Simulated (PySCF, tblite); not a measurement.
**C5H10F2GeS: geometry, infrared bands and NMR shifts**

What infrared bands and NMR shifts should C5H10F2GeS (`C=C(C)CC[S][GeH]([F])[F]`) show?

Programs: tblite 0.8.0 and PySCF 2.14.0, with density-fitted response routines of our own. Each step states its level of theory. These are calculated values for one molecule in the gas phase, unless marked as measured. Atoms count from 0, in the outputs and in this text.

## (1) The molecule as given

19 atoms, charge 0, multiplicity 1; geometry from: force field or distance geometry start.

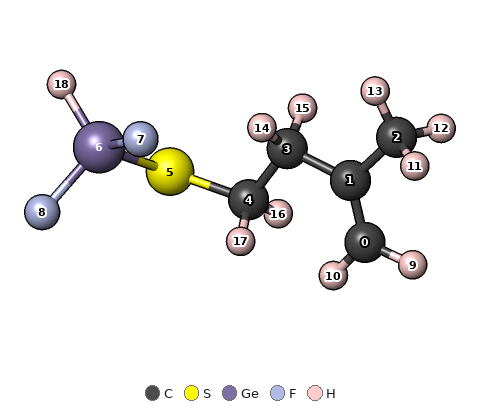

The starting geometry (carbon dark grey, sulfur yellow, germanium purple, fluorine light blue, hydrogen pink), atoms numbered; sticks join atoms by distance.

## (2) Optimising the geometry with GFN2-xTB

The job: settings as JSON, then the geometry in Å.

```
{"job": {"kind": "relax", "xc": "GFN2-xTB", "basis": "xTB"}, "charge": 0, "multiplicity": 1}
C     -1.871400    -0.338600    -1.418800
C     -1.536800     0.158500    -0.242700
C     -2.442000     1.063400     0.514100
C     -0.234600    -0.150800     0.420600
C      0.513900    -1.077300    -0.491100
S      2.122700    -1.579200     0.121000
Ge     3.571900     0.087200     0.277800
F      2.737000     1.623200     0.199200
F      4.678100    -0.012500    -1.077800
H     -2.851400    -0.092000    -1.888200
H     -1.254800    -1.005200    -2.002900
H     -2.830200     1.846600    -0.201000
H     -3.335600     0.479600     0.831100
H     -1.977200     1.585100     1.358000
H      0.289500     0.784600     0.669800
H     -0.515700    -0.737600     1.367000
H     -0.093800    -1.993600    -0.596100
H      0.645300    -0.525400    -1.450500
H      4.375100    -0.107100     1.574500
```

Started as:

```bash
$ OMP_NUM_THREADS=1 python probes_run.py task.json out
```

One launch serves the whole session: the jobs run in the order shown.

What it wrote:

```text
step      E/eV     max force
  0    -830.29893    1.768
  1    -830.47710    0.848
  2    -830.54931    0.810
  3    -830.60834    0.646
  4    -830.66102    0.423
  5    -830.69384    0.423
  6    -830.72987    0.395
  7    -830.74914    0.327
  8    -830.76466    0.273
  9    -830.77840    0.359
 10    -830.79144    0.364
 11    -830.80279    0.281
 12    -830.81337    0.254
 13    -830.82382    0.252
 14    -830.83362    0.264
 15    -830.84112    0.190
 16    -830.84667    0.188
 17    -830.85175    0.170
 18    -830.85688    0.202
 19    -830.86193    0.164
 20    -830.86710    0.171
 21    -830.87256    0.173
 22    -830.87742    0.154
 23    -830.88034    0.087
 24    -830.88193    0.099
 25    -830.88356    0.111
 26    -830.88565    0.148
 27    -830.88776    0.148
 28    -830.88938    0.084
 29    -830.89058    0.070
 30    -830.89171    0.076
 31    -830.89287    0.103
 32    -830.89389    0.084
 33    -830.89472    0.063
 34    -830.89548    0.065
 35    -830.89621    0.065
 36    -830.89680    0.055
 37    -830.89725    0.051
 38    -830.89769    0.065
 39    -830.89817    0.070
 40    -830.89863    0.064
 41    -830.89900    0.046
 42    -830.89935    0.057
 43    -830.89979    0.070
 44    -830.90032    0.068
 45    -830.90086    0.048
 46    -830.90137    0.052
 47    -830.90198    0.075
 48    -830.90291    0.114
 49    -830.90415    0.119
 50    -830.90535    0.084
 51    -830.90617    0.069
 52    -830.90684    0.063
 53    -830.90783    0.104
 54    -830.90949    0.157
 55    -830.91185    0.178
 56    -830.91456    0.137
 57    -830.91740    0.161
 58    -830.92024    0.167
 59    -830.91952    0.323
 60    -830.92481    0.137
 61    -830.92649    0.096
 62    -830.92884    0.089
 63    -830.92962    0.084
 64    -830.93087    0.081
 65    -830.93326    0.107
 66    -830.93475    0.089
 67    -830.93609    0.096
 68    -830.93827    0.105
 69    -830.93994    0.104
 70    -830.94144    0.107
 71    -830.94246    0.107
 72    -830.94356    0.068
 73    -830.94436    0.058
 74    -830.94478    0.065
 75    -830.94526    0.056
 76    -830.94559    0.037
 77    -830.94581    0.033
 78    -830.94598    0.030
 79    -830.94613    0.036
 80    -830.94629    0.032
 81    -830.94644    0.026
 82    -830.94656    0.022
 83    -830.94666    0.025
 84    -830.94675    0.022
 85    -830.94684    0.023
 86    -830.94693    0.023
 87    -830.94702    0.026
 88    -830.94712    0.032
 89    -830.94723    0.036
 90    -830.94738    0.031
 91    -830.94754    0.035
 92    -830.94773    0.037
 93    -830.94797    0.036
 94    -830.94830    0.042
 95    -830.94869    0.042
 96    -830.94903    0.053
 97    -830.94928    0.035
 98    -830.94953    0.035
 99    -830.94985    0.043
100    -830.95033    0.049
101    -830.95075    0.051
102    -830.95115    0.042
103    -830.95154    0.042
104    -830.95199    0.045
105    -830.95243    0.047
106    -830.95275    0.044
107    -830.95290    0.029
108    -830.95301    0.023
109    -830.95309    0.019
110    -830.95322    0.025
111    -830.95331    0.025
112    -830.95341    0.023
113    -830.95351    0.023
114    -830.95362    0.019
115    -830.95373    0.021
116    -830.95381    0.016
117    -830.95389    0.019
118    -830.95401    0.023
119    -830.95417    0.031
120    -830.95435    0.032
121    -830.95451    0.028
122    -830.95468    0.031
123    -830.95491    0.041
124    -830.95526    0.050
125    -830.95569    0.047
126    -830.95608    0.036
127    -830.95636    0.039
128    -830.95667    0.042
129    -830.95708    0.063
130    -830.95769    0.064
131    -830.95870    0.067
132    -830.95974    0.090
133    -830.96056    0.106
134    -830.96227    0.114
135    -830.96347    0.092
136    -830.96494    0.091
137    -830.96562    0.100
138    -830.96682    0.081
139    -830.96722    0.106
140    -830.96812    0.118
141    -830.96942    0.106
142    -830.97204    0.074
143    -830.97363    0.085
144    -830.97472    0.078
145    -830.97580    0.070
146    -830.97676    0.060
147    -830.97733    0.065
148    -830.97795    0.057
149    -830.97865    0.065
150    -830.97947    0.070
151    -830.98034    0.063
152    -830.98105    0.058
153    -830.98163    0.046
154    -830.98191    0.036
155    -830.98227    0.049
156    -830.98258    0.039
157    -830.98283    0.027
158    -830.98297    0.027
159    -830.98307    0.023
160    -830.98316    0.021
161    -830.98324    0.018
162    -830.98330    0.017
163    -830.98336    0.017
164    -830.98340    0.014
165    -830.98344    0.013
166    -830.98347    0.013
167    -830.98352    0.010
168    -830.98355    0.010
```

Relaxation path: (not every step is listed)

```
step  energy from step 0 (eV)  largest force (eV/Å)
   0                   0.0000                1.7682
   1                  -0.1782                0.8476
   2                  -0.2504                0.8096
   3                  -0.3094                0.6460
   4                  -0.3621                0.4229
   5                  -0.3949                0.4233
   6                  -0.4309                0.3953
   7                  -0.4502                0.3269
   8                  -0.4657                0.2728
  23                  -0.5814                0.0873
  38                  -0.5988                0.0652
  53                  -0.6089                0.1035
  68                  -0.6393                0.1050
  83                  -0.6477                0.0248
  98                  -0.6506                0.0355
 113                  -0.6546                0.0227
 128                  -0.6577                0.0419
 143                  -0.6747                0.0848
 158                  -0.6840                0.0268
 163                  -0.6844                0.0171
 164                  -0.6845                0.0139
 165                  -0.6845                0.0134
 166                  -0.6845                0.0131
 167                  -0.6846                0.0104
 168                  -0.6846                0.0097
```

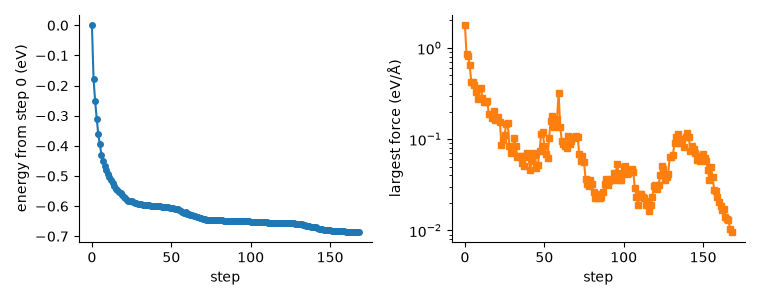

Energy and force, step by step.

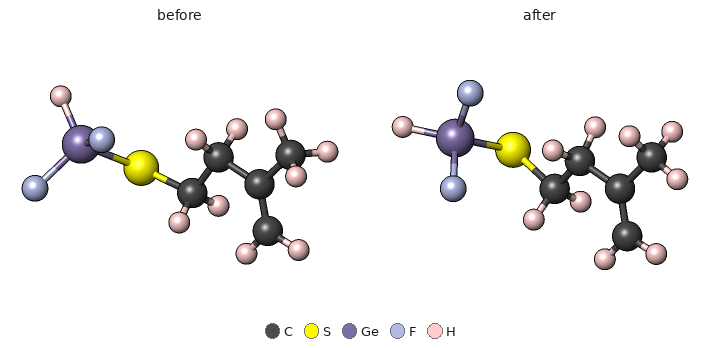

The geometry before (left) and after (right).

Close pairs (by a distance rule), those that changed most:

```csv
bond,before (Å),after (Å),change (Å)
C3–H15,1.148,1.094,-0.054
C4–S5,1.793,1.841,+0.048
C2–H11,1.129,1.086,-0.043
C0–H9,1.114,1.077,-0.038
Ge6–H18,1.538,1.507,-0.030
C4–H17,1.115,1.089,-0.025
C2–H12,1.113,1.090,-0.024
C3–C4,1.500,1.518,+0.018
```

The end geometry stands in the next job.

## (3) Vibrational analysis with GFN2-xTB

The job: settings as JSON, then the geometry in Å.

```
{"job": {"kind": "ir", "xc": "GFN2-xTB", "basis": "xTB"}, "charge": 0, "multiplicity": 1}
C     -1.809076    -0.202951    -1.625747
C     -1.484550     0.197098    -0.407518
C     -2.389748     1.066090     0.413607
C     -0.193729    -0.151325     0.288148
C      0.594820    -1.267229    -0.372337
S      2.012050    -1.814993     0.667113
Ge     3.328838    -0.052518     0.486605
F      2.857183     1.272593     1.545277
F      3.023061     0.725380    -1.060259
H     -2.743072     0.088852    -2.074829
H     -1.174106    -0.824845    -2.230880
H     -3.250381     1.390161    -0.164358
H     -2.743870     0.519808     1.287705
H     -1.852968     1.944806     0.767446
H      0.429098     0.752701     0.328019
H     -0.417867    -0.433884     1.321000
H     -0.009794    -2.167228    -0.479654
H      0.984112    -0.970034    -1.345266
H      4.830195    -0.063232     0.619973
```

What it wrote:

```text
mode    cm-1     km/mol
  1      25.2      1.17
  2      37.7      2.65
  3      53.8      0.85
  4      70.5      0.32
  5     121.2      2.37
  6     132.7      6.95
  7     143.4     17.09
  8     169.6      7.59
  9     179.8     20.28
 10     196.7     11.45
 11     305.0      8.96
 12     361.5      8.68
 13     387.9      1.46
 14     429.5      0.64
 15     450.5    148.61
 16     453.3    125.95
 17     476.2      1.87
 18     542.7     52.22
 19     580.5    139.34
 20     675.4      0.32
 21     717.3      1.36
 22     776.7      6.28
 23     887.3      4.11
 24     895.0     24.18
 25     971.6      0.24
 26     979.5      0.22
 27    1013.4      6.48
 28    1040.1      2.17
 29    1086.4      0.32
 30    1126.8      0.99
 31    1207.8     15.18
 32    1239.1      5.43
 33    1250.5      2.95
 34    1340.5     29.41
 35    1401.7      4.90
 36    1423.4      2.28
 37    1443.1      4.96
 38    1450.9      1.25
 39    1480.0      5.82
 40    1484.3      4.97
 41    1735.0     30.15
 42    1864.8    318.44
 43    2901.3     16.21
 44    2959.6     16.11
 45    2988.2      4.42
 46    3000.3      4.98
 47    3002.6     28.35
 48    3023.1     23.12
 49    3055.1     28.65
 50    3114.8     23.40
 51    3139.0     47.52
```

The strongest bands and the atoms that carry them (share of the mass-weighted mode):

```csv
cm⁻¹,km/mol,atoms
450,148.6,"F7 70 %, Ge6 25 %"
453,126.0,"F8 70 %, Ge6 24 %"
543,52.2,H18 94 %
580,139.3,H18 92 %
1340,29.4,"C3 29 %, H15 29 %, H14 17 %, C1 12 %"
1735,30.1,"C1 55 %, C0 37 %"
1865,318.4,H18 99 %
3139,47.5,"H10 73 %, H9 17 %"
```

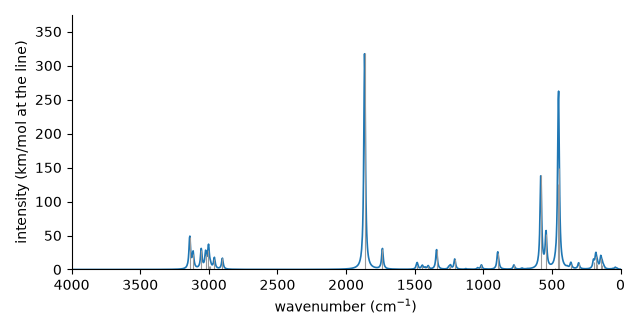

The infrared spectrum from these modes, unscaled. Lines are broadened to a width of 14 cm⁻¹ (Lorentzian).

## (4) Shielding tensors: PBE0/pcSseg-1

The job, as its differences from that of step 3:

```diff
@@ -1,2 +1,2 @@
-{"job": {"kind": "ir", "xc": "GFN2-xTB", "basis": "xTB"}, "charge": 0, "multiplicity": 1}
+{"job": {"kind": "nmr", "xc": "PBE0", "basis": "pcSseg-1"}, "charge": 0, "multiplicity": 1}
 C     -1.809076    -0.202951    -1.625747
```

With the program's defaults for keys left out, this is: GIAO PBE0/pcSseg-1 NMR shielding, non-relativistic, gas phase.

What it wrote:

```text
coarse grid: 74952 points
cycle   1  E = -2870.2069826985  dE =  1.569e-01  |g| = 1.259e+00  |ddm| = 4.057e+00
cycle   2  E = -2869.8932054914  dE =  3.138e-01  |g| = 1.909e+00  |ddm| = 1.896e+00
cycle   3  E = -2870.3974904158  dE = -5.043e-01  |g| = 2.324e-01  |ddm| = 1.265e+00
cycle   4  E = -2870.4053896569  dE = -7.899e-03  |g| = 7.536e-02  |ddm| = 1.955e-01
cycle   5  E = -2870.4061878317  dE = -7.982e-04  |g| = 1.208e-02  |ddm| = 6.310e-02
cycle   6  E = -2870.4062209368  dE = -3.311e-05  |g| = 4.335e-03  |ddm| = 1.798e-02
cycle   7  E = -2870.4062253681  dE = -4.431e-06  |g| = 1.450e-03  |ddm| = 5.272e-03
final grid: 157752 points
cycle   8  E = -2870.4061202519  dE =  6.268e-07  |g| = 2.406e-03  |ddm| = 4.538e-03
cycle   9  E = -2870.4061175602  dE =  2.692e-06  |g| = 4.152e-03  |ddm| = 5.342e-03
cycle  10  E = -2870.4061216047  dE = -4.044e-06  |g| = 1.666e-04  |ddm| = 3.367e-03
cycle  11  E = -2870.4061216120  dE = -7.329e-09  |g| = 3.038e-05  |ddm| = 2.119e-04
cycle  12  E = -2870.4061216122  dE = -1.555e-10  |g| = 9.150e-06  |ddm| = 3.247e-05
converged SCF energy = -2870.4061216122

GIAO shielding tensors (ppm)
atom      isotropic    diamagn.    paramagn.     s11        s22        s33       span
  0 C       73.176     254.159    -180.984    -28.927     90.898    157.556    186.483
  1 C       32.509     261.053    -228.544    -85.598     26.429    156.696    242.294
  2 C      158.990     246.001     -87.012    139.417    149.087    188.465     49.048
  3 C      140.712     253.801    -113.089    119.133    126.380    176.622     57.490
  4 C      154.560     252.782     -98.223    130.477    159.531    173.671     43.194
  5 S      536.105    1056.282    -520.177    434.718    478.024    695.572    260.853
  6 Ge    1255.269    2753.627   -1498.359   1096.309   1243.892   1425.605    329.296
  7 F      287.966     479.270    -191.304    201.706    301.900    360.293    158.587
  8 F      330.621     479.465    -148.844    224.708    374.274    392.880    168.172
  9 H       26.534      30.839      -4.305     24.411     24.884     30.305      5.894
 10 H       26.910      33.796      -6.886     24.186     24.394     32.150      7.965
 11 H       29.793      29.185       0.608     25.598     28.145     35.636     10.037
 12 H       29.799      29.104       0.695     26.008     28.296     35.094      9.086
 13 H       29.790      29.980      -0.189     25.450     29.404     34.517      9.067
 14 H       28.907      35.898      -6.992     22.887     30.059     33.773     10.886
 15 H       29.397      34.652      -5.254     24.417     30.322     33.453      9.036
 16 H       29.081      32.422      -3.341     22.501     28.794     35.947     13.445
 17 H       28.069      33.893      -5.824     21.999     28.846     33.362     11.363
 18 H       25.037      24.782       0.255     17.763     18.878     38.469     20.706
```

Wall time 62 s (1 thread of Arm Neoverse V2, shared host); peak memory 1.1 GiB.

Shifts follow as δ = σ(reference) − σ, with reference shieldings (ppm) from runs at the same level and on the same kind of geometry: 1H TMS 31.72, 13C TMS 186.9, 19F CFCl3 170.9, 33S CS2 504, 73Ge GeMe4 1331. The references are single molecules in the gas phase, so shifts against H2O, NH3, PH3, H3PO4 or CFCl3 are not on the usual liquid scales and can be off by tens of ppm. Atoms listed in one row are averaged.

```csv
atoms,environment,σ (ppm),δ (ppm)
C1,fully substituted alkene carbon,32.5,154.4
C0,terminal =CH2 carbon,73.2,113.7
C3,allylic sp3 CH2,140.7,46.2
C4,sp3 CH2 bonded to S,154.6,32.4
C2,allylic methyl carbon,159.0,27.9
H18,"hydrogen on a germanium bonded to 2 F, S",25.04,6.68
H9,hydrogen on a terminal =CH2 carbon,26.53,5.18
H10,hydrogen on a terminal =CH2 carbon,26.91,4.81
"H16, H17",hydrogen on an sp3 CH2 bonded to S,28.57,3.14
"H14, H15",hydrogen on an allylic sp3 CH2,29.15,2.57
"H11, H12, H13",hydrogen on an allylic methyl carbon,29.79,1.92
S5,"sulfur bonded to C, Ge",536,-32
Ge6,"germanium bonded to 2 F, S, H",1255,76
"F7, F8",fluorine bonded to Ge,309.3,-138.3
```

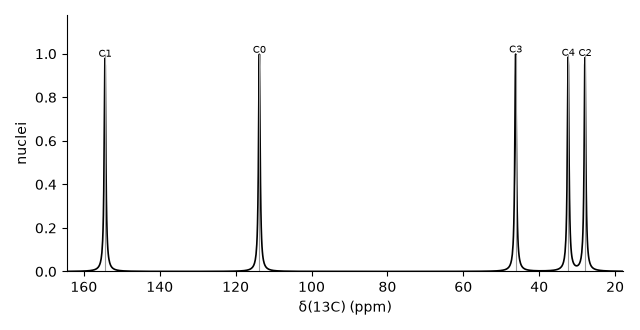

13C lines at the computed shifts, without couplings. Lines are broadened to a width of 0.51 ppm (Lorentzian).

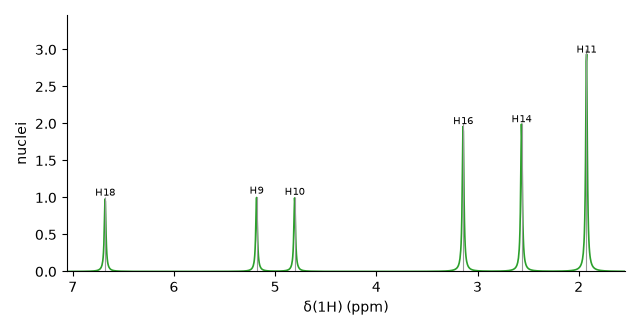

1H lines at the computed shifts, without couplings. Lines are broadened to a width of 0.02 ppm (Lorentzian).

Charges from the same density, by scheme (e):

```csv
atoms,Mulliken,IAO,Hirshfeld,ESP fit
C0,-0.06,-0.35,-0.12,-0.68
C1,-0.45,0.04,0.02,0.33
C2,-0.16,-0.42,-0.11,-0.61
C3,-0.14,-0.26,-0.07,0.00
C4,-0.36,-0.32,-0.06,-0.23
S5,-0.17,-0.14,-0.05,-0.23
Ge6,1.05,1.21,0.52,0.64
"F7, F8",-0.49,-0.53,-0.25,-0.31
```

ESP fit charges:

C0 -0.68; C1 0.33; C2 -0.61; C3 0.00; C4 -0.23; S5 -0.23; Ge6 0.64; F7 -0.32; F8 -0.31; H9 0.23; H10 0.20; H11 0.18; H12 0.16; H13 0.16; H14 0.09; H15 0.05; H16 0.18; H17 0.12; H18 0.02

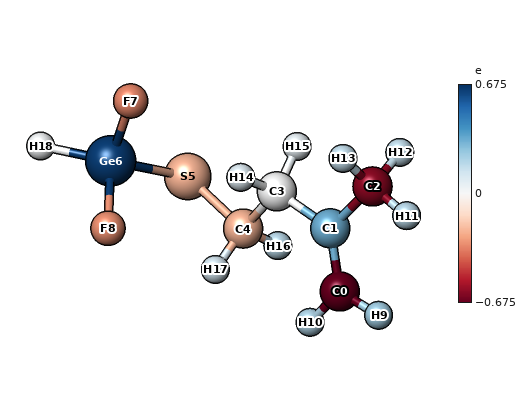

ESP fit charges, as colours on the atoms.

Mayer bond orders: C0–C1 1.97, C1–C2 1.07, C1–C3 1.02, C3–C4 1.01, C4–S5 0.99, S5–Ge6 1.07, Ge6–F7 0.79, Ge6–F8 0.78.

Orbitals, density, ELF and potential are computed afterwards from the orbital file.

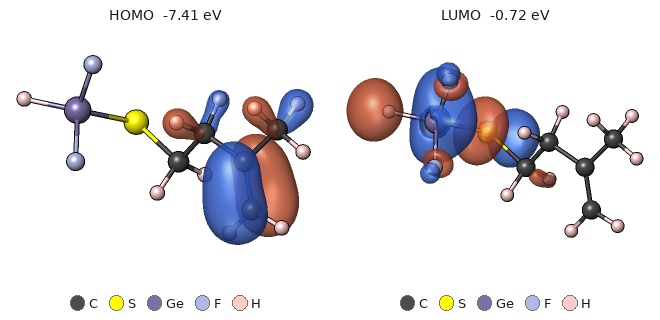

Frontier orbitals at PBE0/pcSseg-1; each surface holds 70 % of the orbital's density, blue and red mark the sign.

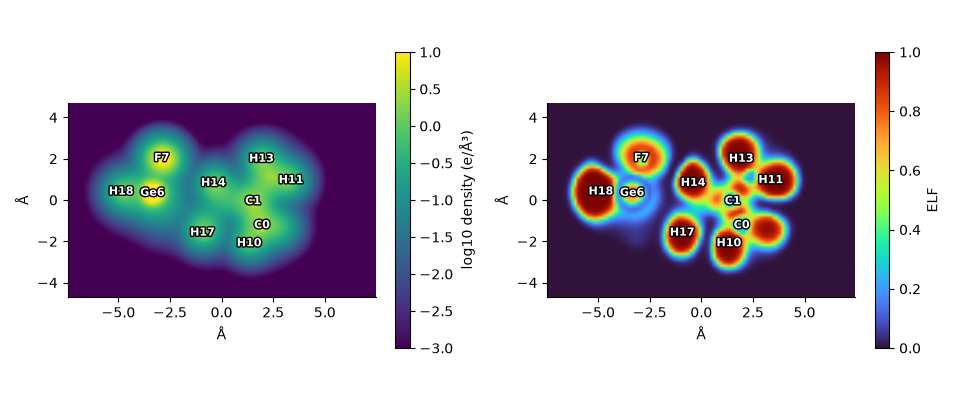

Density (left) and ELF (right) in a plane through or near 10 of the atoms.

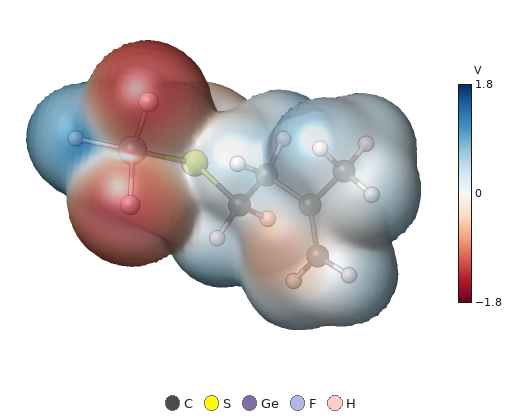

The potential that a unit positive charge feels on the 0.002 e/bohr³ surface, from -1.24 V near F7 to 1.80 V near Ge6.

## (5) What came out

| quantity | value |
| --- | --- |
| strongest single infrared mode (GFN2-xTB) | 1865 cm⁻¹, 318 km/mol |
| zero-point energy (GFN2-xTB) | 85.5 kcal/mol |
| 13C shifts against TMS (PBE0/pcSseg-1) | 154.4, 113.7, 46.2, 32.4, 27.9 ppm |
| 1H shifts against TMS (PBE0/pcSseg-1, means over atoms taken as alike) | 6.68, 5.18, 4.81, 3.14, 2.57, 1.92 ppm |
| 33S shifts against CS2 (PBE0/pcSseg-1) | -32 ppm |
| 73Ge shifts against GeMe4 (PBE0/pcSseg-1) | 76 ppm |
| 19F shifts against CFCl3 (PBE0/pcSseg-1, means over atoms taken as alike) | -138.3 ppm |
| surface potential, least and greatest | -1.24 V and 1.80 V |

Over 168 steps the energy fell by 0.685 eV; of the close pairs, C3–H15 changed most, 1.148 to 1.094 Å. No mode is imaginary among the 51: a minimum at this level. The strongest single mode, at 1865 cm⁻¹, moves mainly H18. GFN2-xTB is a fitted tight-binding method: band positions and strengths are rough. Its intensities can rank the bands wrongly. The most deshielded carbon is C1 (fully substituted alkene carbon), at 154.4 ppm: an sp2 carbon of a C=C bond. At PBE0/pcSseg-1: The largest span, 329 ppm, is at Ge6, where the paramagnetic term is -1498 ppm. At PBE0/pcSseg-1, counted by nearest atom on the grid, the HOMO lies on C0 39 %; C1 31 %, the LUMO on S5 30 %; Ge6 29 %. Spin-orbit coupling is left out, which matters for shieldings and couplings at and beside the heavy atoms.
